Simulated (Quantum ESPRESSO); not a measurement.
# Band gap under strain: 1T-HfO₂ monolayer

Runs of 1T-HfO₂ monolayer, by PBE in Quantum ESPRESSO; each point is a run of its own. Spin–orbit coupling is left out.

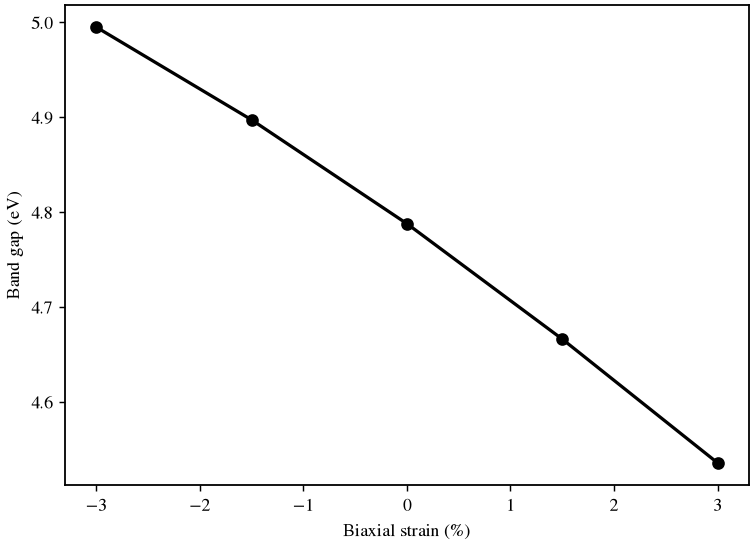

The gap is 4.79 eV in the starting cell, from which the strain counts, 4.99 eV at −3 % and 4.54 eV at +3 %. The gaps are taken between the mesh's k-points, so a finer mesh can make them a little smaller.

```
Biaxial strain (%)  Band gap (eV)
                −3           4.99
              −1.5           4.90
                 0           4.79
               1.5           4.67
                 3           4.54
```

Values given without a source come from calculations.

The run (Quantum ESPRESSO, whole script of 5 runs, PBE, HfO2, k-mesh 12×12×1, cutoff 60 Ry) took 27 min on 2 MPI ranks of Arm Neoverse N1, shared host.

[This study's Quantum ESPRESSO runs used version 7.5.]
